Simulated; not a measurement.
A series of calculations on GeH2F4

**1. Relaxation**

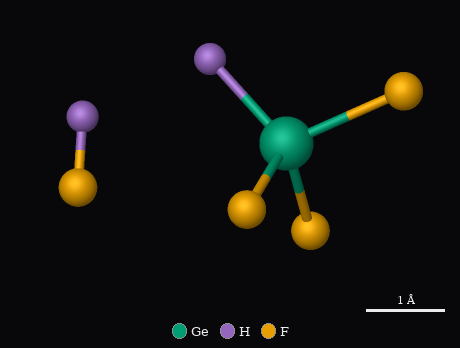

GeH$_{2}$F$_{4}$, before the relaxation. Style: ball-and-stick. Shown at a tilt.

The run was meant to prepare an end point of a later path (reaction) calculation, from a guessed geometry; whether the relaxed structure still is that end point isn't judged here.

Theory: RKS r2SCAN-D4/def2-SVP.

Input
```yaml
crystal:
  periodic: [false, false, false]
  atoms:
    - { symbol: Ge, position_ang: [0.200471, 0.0, -0.064517] }
    - { symbol: H, position_ang: [0.093413, 0.0, 1.470233] }
    - { symbol: F, position_ang: [1.843622, 0.0, -0.561496] }
    - { symbol: F, position_ang: [-0.50211, 1.386974, -0.780211] }
    - { symbol: F, position_ang: [-0.50211, -1.386974, -0.780211] }
    - { symbol: F, position_ang: [-2.321584, 0.0, 1.318097] }
    - { symbol: H, position_ang: [-1.698001, 0.0, 2.001606] }
basis:
  gaussian: { orbitals: def2-SVP }
hamiltonian:
  xc: r2scan
  dispersion: d4
relax:
  f_tol: 0.03
  max_steps: 50
output:
  orbitals: {}
```

Command:
```bash
dft run input.yaml --threads 4 --pin off --max-ram 5120MiB --backend cpu --events-out ev --progress --plain --runs-dir out
```

Predict the outcome.

Answer. The largest move after the best rigid fit is that of H7, 0.64 Å. Largest moves by element: H 0.64 Å, F 0.27 Å, Ge 0.09 Å. Some distances before and after: Ge1–F6 2.876 → 2.659 Å, Ge1–H2 1.538 → 1.514 Å, Ge1–F3 1.717 → 1.723 Å. Bond angles that change, for instance: H2–Ge1–F4 112.9° → 115.0°. Over 7 geometry steps the energy falls by 0.150 eV. The largest force component goes from 0.42 to 0.028 eV/Å. Cost: 10 s on 4 threads of AMD EPYC 7B13 (Zen 3), with other jobs on the host, peak memory 0.19 GiB.

Step by step:

| step | E − E(0), eV | largest force component, eV/Å |
| --- | --- | --- |
| 0 | 0.0000 | 0.4162 |
| 1 | -0.0315 | 1.7752 |
| 2 | -0.0645 | 2.1543 |
| 3 | -0.1294 | 0.7182 |
| 4 | -0.1424 | 0.5145 |
| 5 | -0.1484 | 0.0859 |
| 6 | -0.1496 | 0.0906 |
| 7 | -0.1499 | 0.0280 |

The structure at the end:

```xyz
7

Ge    0.2767    0.0000   -0.0147
H     0.5157    0.0000    1.4804
F     1.7981    0.0000   -0.8226
F    -0.5160    1.3941   -0.6224
F    -0.5160   -1.3941   -0.6224
F    -2.1119    0.0000    1.1524
H    -2.3328    0.0000    2.0528
```

The end point in the same view:

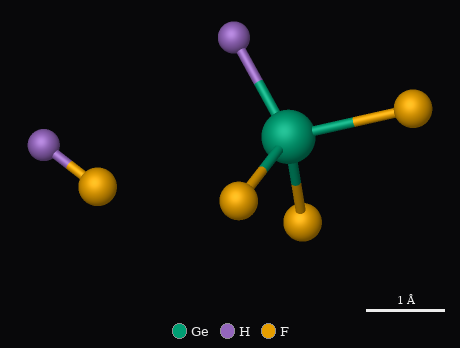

**2. Relaxation**

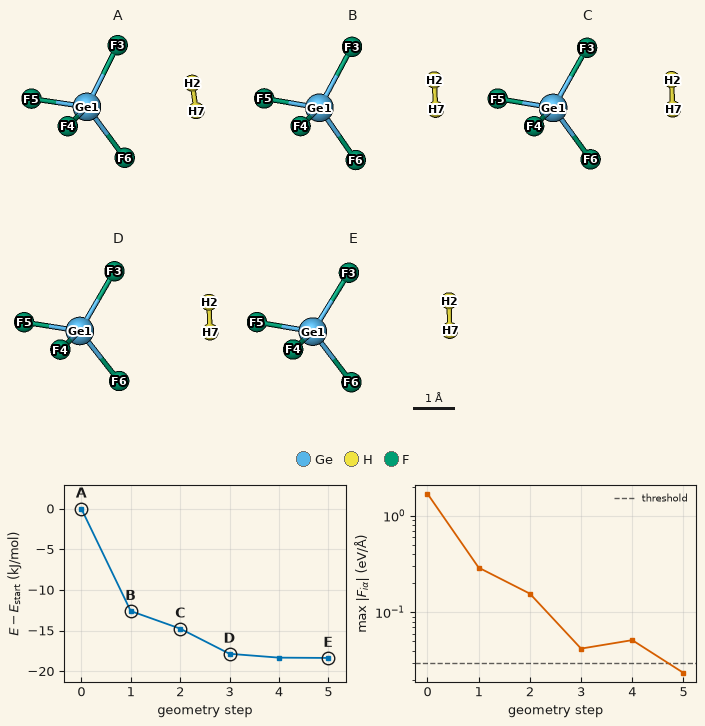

Frames of a relaxation of GeH$_{2}$F$_{4}$, marked on the history of the run. A ball-and-stick model, seen at a tilt.

The run was meant to prepare an end point of a later path (reaction) calculation, from a guessed geometry; whether the relaxed structure still is that end point isn't judged here.

These are results of an electronic-structure code, RKS r2SCAN-D4/def2-SVP, not measurements. Set-up: no spin polarisation; force threshold 0.03 eV/Å; at most 50 steps.

**What happens along the run?**

H2 moves most after the best rigid fit: 0.57 Å. By element the largest moves are H 0.57 Å, F 0.25 Å, Ge 0.24 Å. Near-neighbour distances that change, for instance: H2–H7 0.716 → 0.758 Å, Ge1–F6 1.692 → 1.702 Å. Among the angles between lasting bonds that change: F3–Ge1–F6 116.6° → 110.4°. After 5 geometry steps the energy has fallen by 18.4 kJ/mol. The largest force component goes from 1.7 to 0.024 eV/Å. From step 0 to 1: H2 moves most (0.19 Å), energy −12.6 kJ/mol. From step 1 to 2: H2 moves most (0.06 Å), energy −2.16 kJ/mol. From step 2 to 3: H atoms move most (0.19 Å), energy −3.10 kJ/mol. From step 3 to 5: H2 moves most (0.14 Å), energy −0.51 kJ/mol.

```json
{"step": "0", "E − E(0), kJ/mol": "0.00", "largest force component, eV/Å": "1.6920"}
{"step": "1", "E − E(0), kJ/mol": "-12.60", "largest force component, eV/Å": "0.2899"}
{"step": "2", "E − E(0), kJ/mol": "-14.76", "largest force component, eV/Å": "0.1558"}
{"step": "3", "E − E(0), kJ/mol": "-17.86", "largest force component, eV/Å": "0.0420"}
{"step": "4", "E − E(0), kJ/mol": "-18.33", "largest force component, eV/Å": "0.0514"}
{"step": "5", "E − E(0), kJ/mol": "-18.37", "largest force component, eV/Å": "0.0235"}
```

**3. Path**

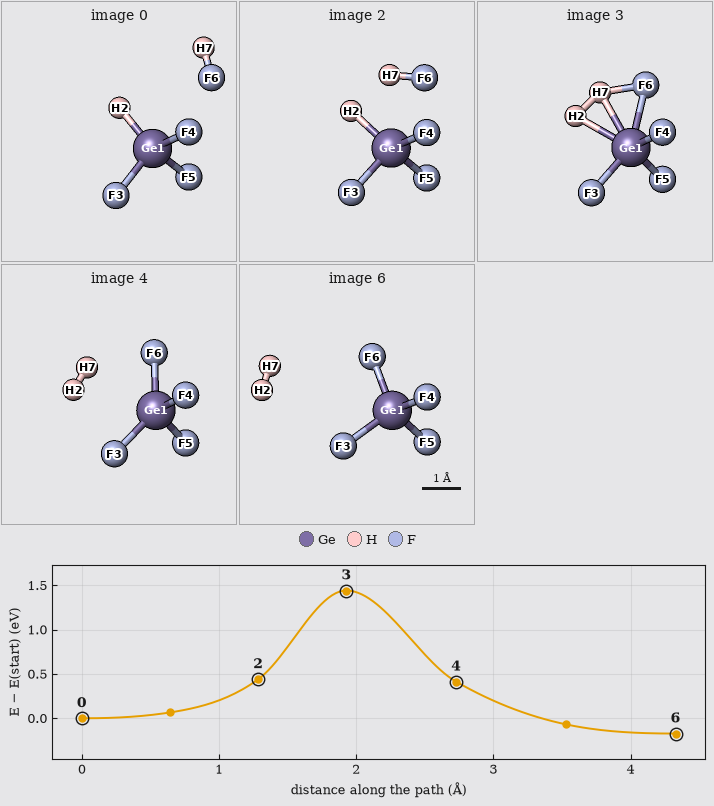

NEB run on GeH2F4, made up at the start of GeHF$_{3}$ and HF. Images are numbered from 0 (start) to 6 (end). The picture is a ball-and-stick view, seen from a free direction.

The calculation used RKS r2SCAN-D4/def2-SVP.

Input
```yaml
crystal:
  periodic: [false, false, false]
  atoms:
    - { symbol: Ge, position_ang: [0.275264, 0.0, -0.017219] }
    - { symbol: H, position_ang: [0.519687, 0.0, 1.477043] }
    - { symbol: F, position_ang: [1.793798, 0.0, -0.830645] }
    - { symbol: F, position_ang: [-0.519623, 1.394073, -0.621979] }
    - { symbol: F, position_ang: [-0.519623, -1.394073, -0.621978] }
    - { symbol: F, position_ang: [-2.109104, 0.0, 1.158561] }
    - { symbol: H, position_ang: [-2.326697, 0.0, 2.059717] }
basis:
  gaussian: { orbitals: def2-SVP }
hamiltonian:
  xc: r2scan
  dispersion: d4
neb:
  order_check: false
  images: 5
  f_tol: 0.05
  max_iterations: 60
  final_atoms:
    - { symbol: Ge, position_ang: [-0.42766648, -0.00113646, -0.63967497] }
    - { symbol: H, position_ang: [0.00619327, 0.003129, 2.90781653] }
    - { symbol: F, position_ang: [0.97751998, -0.00223118, 0.32051069] }
    - { symbol: F, position_ang: [-0.43685001, 1.39006948, -1.61841381] }
    - { symbol: F, position_ang: [-0.43554586, -1.38884789, -1.62339532] }
    - { symbol: F, position_ang: [-1.81782049, -0.00359074, 0.34308237] }
    - { symbol: H, position_ang: [-0.75212841, 0.0026078, 2.91357451] }
  initial_path:
    images:
      - { positions_ang: [[0.275264, 0.0, -0.017219], [0.519687, 0.0, 1.477043], [1.793798, 0.0, -0.830645], [-0.519623, 1.394073, -0.621979], [-0.519623, -1.394073, -0.621978], [-2.109104, 0.0, 1.158561], [-2.326697, 0.0, 2.059717]] }
      - { positions_ang: [[0.18544332, -1.0e-08, -0.00930116], [0.33842574, 7.0e-08, 1.62012842], [1.72873487, -1.0e-08, -0.72971898], [-0.6052811, 1.38634862, -0.60306881], [-0.60528106, -1.38634871, -0.60306802], [-2.03366582, -1.0e-08, 0.97277032], [-1.89467396, 5.0e-08, 1.95575823]] }
      - { positions_ang: [[0.09562264, -2.0e-08, -0.00138331], [0.15716448, 1.5e-07, 1.76321385], [1.66367175, -3.0e-08, -0.62879297], [-0.69093919, 1.37862424, -0.58415862], [-0.69093912, -1.37862443, -0.58415804], [-1.95822765, -2.0e-08, 0.78697963], [-1.46265091, 1.1e-07, 1.85179946]] }
      - { positions_ang: [[0.00580196, -3.0e-08, 0.00653453], [-0.02409677, 2.2e-07, 1.90629927], [1.59860862, -4.0e-08, -0.52786695], [-0.77659729, 1.37089986, -0.56524843], [-0.77659718, -1.37090014, -0.56524806], [-1.88278947, -3.0e-08, 0.60118895], [-1.03062787, 1.6e-07, 1.7478407]] }
      - { positions_ang: [[-0.13868752, -0.00037884, -0.20886864], [-0.01400009, 0.00104315, 2.24013836], [1.39157908, -0.00074376, -0.24507441], [-0.6633482, 1.37728973, -0.91630356], [-0.66291341, -1.37688273, -0.91796381], [-1.86113315, -0.00119693, 0.51515342], [-0.93779472, 0.00086937, 2.13641863]] }
      - { positions_ang: [[-0.283177, -0.00075765, -0.4242718], [-0.00390341, 0.00208607, 2.57397744], [1.18454953, -0.00148747, 0.03771814], [-0.55009911, 1.38367961, -1.26735868], [-0.54922963, -1.38286531, -1.27067957], [-1.83947682, -0.00239384, 0.4291179], [-0.84496156, 0.00173859, 2.52499657]] }
      - { positions_ang: [[-0.42766648, -0.00113646, -0.63967497], [0.00619327, 0.003129, 2.90781653], [0.97751998, -0.00223118, 0.32051069], [-0.43685001, 1.39006948, -1.61841381], [-0.43554586, -1.38884789, -1.62339532], [-1.81782049, -0.00359074, 0.34308237], [-0.75212841, 0.0026078, 2.91357451]] }
```

Run as
```bash
dft run input.yaml --threads 4 --pin off --max-ram 5120MiB --backend cpu --events-out ev --progress --plain --runs-dir out
```

Question: Describe the mechanism and the energy profile.

Answer: Breaking: F6–H7 (0.93 → 1.25 at the top → 2.78 Å), Ge1–H2 (1.51 → 1.77 at the top → 3.57 Å). Forming: Ge1–F6 (2.66 → 1.92 at the top → 1.70 Å), H2–H7 (2.91 → 0.97 at the top → 0.76 Å). The energy climbs by 1.44 eV to image 3 and then falls by 1.61 eV, so the end point sits at −0.17 eV. The band converged in 10 iterations. The largest component of the band force went from 12 to 0.039 eV/Å. The climbing image converged on the top of the path. Its vibrational analysis gives one imaginary mode (1077i cm⁻¹), as a transition state must have.

Limits of the set-up: the start holds two separate molecules, 2.6 Å apart at their closest, whose relative position is a soft coordinate.

The run took 67 s on 4 threads of AMD EPYC 7B13 (Zen 3) (shared host), peak memory 0.19 GiB.
